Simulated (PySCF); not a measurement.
C6H16O2Sn (SnEt2(OMe)2)

```tsv
atom	x (Å)	y (Å)	z (Å)
Sn	0.0818	-0.0440	0.0304
C	-0.3647	0.1441	2.1315
C	-0.2372	1.5797	2.6244
H	0.2958	-0.5386	2.6891
H	-1.3910	-0.2377	2.2508
H	-0.5100	1.6652	3.6890
H	0.7918	1.9599	2.5229
H	-0.8893	2.2631	2.0595
C	2.0592	0.1218	-0.7874
C	2.0149	0.0595	-2.3085
H	2.6816	-0.6778	-0.3556
H	2.4705	1.0790	-0.4296
H	3.0223	0.1606	-2.7439
H	1.5930	-0.8941	-2.6616
H	1.3859	0.8630	-2.7197
O	-0.9272	1.3726	-0.9329
C	-2.3196	1.4376	-0.8598
H	-2.8139	0.5338	-1.2645
H	-2.6704	2.3009	-1.4517
H	-2.6962	1.5825	0.1748
O	-0.7857	-1.7088	-0.6643
C	-0.3196	-2.9744	-0.3232
H	0.7374	-3.1501	-0.6159
H	-0.9234	-3.7375	-0.8457
H	-0.3959	-3.1964	0.7624
```

Geometry: PBE0-D3(BJ)/def2-SVP; core potentials replace the inner electrons of Sn.

Method: PBE0/def2-SVPD, SCF density, gas phase, scalar-relativistic core potentials on the heavy atoms (PySCF).

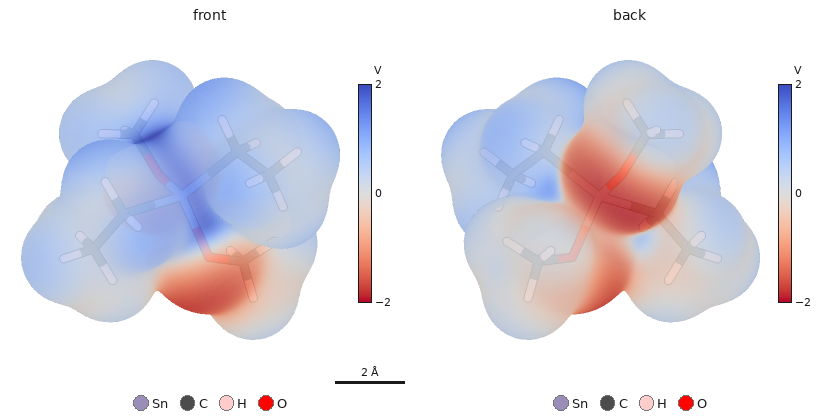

Figure 1. The molecular electrostatic potential painted on the density surface at 0.002 e/bohr³, seen from the front and from behind; red is negative and blue positive.

Q: Describe the electrostatic potential map.

A: The most negative region (about −1.8 V) lies over O21, the most positive (about +1.7 V) over Sn1. O21 is a likely acceptor of a hydrogen bond.

Q: What dipole moment does the calculation give?

A: Its dipole moment is 2.93 D.

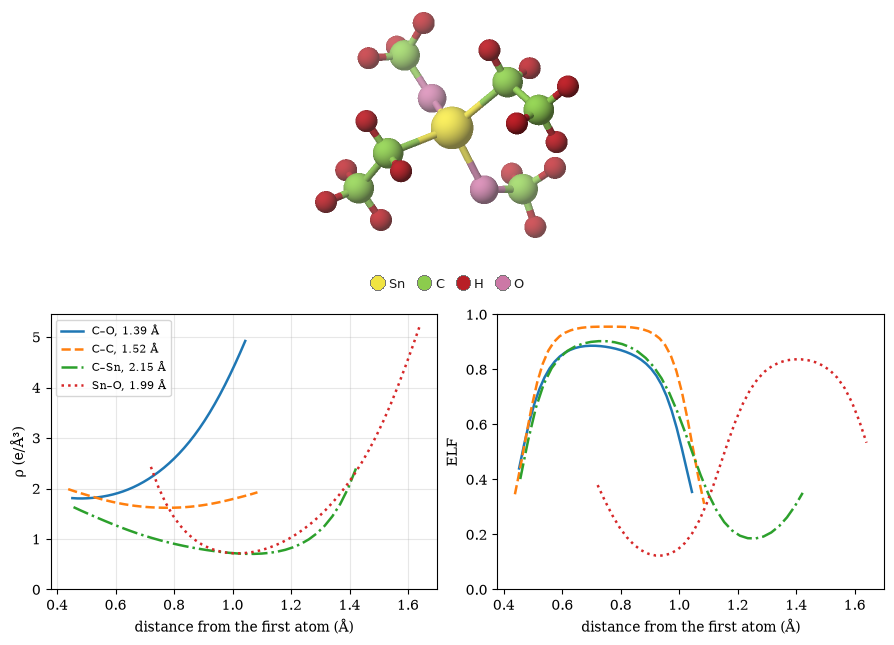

Figure 2. Electron density and electron localisation function along straight lines between neighbouring atoms. The curves leave out the atomic cores. The structure is drawn too.

Q: Compare the contacts.

A: C–O (1.39 Å): ρ is about 2.1 e/Å³ halfway, with its minimum of 1.8 e/Å³ about 0.5 Å from C; the ELF peaks at about 0.90 between the atoms (a polar covalent bond).
C–C (1.52 Å): ρ is about 1.6 e/Å³ halfway; the ELF peaks at about 0.95 between the atoms: localised, covalent bonding.
C–Sn (2.15 Å): ρ is about 0.71 e/Å³ halfway; the ELF peaks at about 0.90 in the valence shell of C, 0.7 Å from its nucleus, and drops to about 0.20 between the two atoms.
Sn–O (1.99 Å): ρ is about 0.72 e/Å³ halfway; the ELF peaks at about 0.85 in the valence shell of O, 0.6 Å from its nucleus, and drops to about 0.10 between the two atoms.

The TDDFT PBE0/def2-SVPD run behind this (25 atoms in its input) needed 4.1 min (wall time) on one thread of AMD EPYC, with a peak memory of 1.6 GiB. The host was shared with other jobs, which can slow a run.
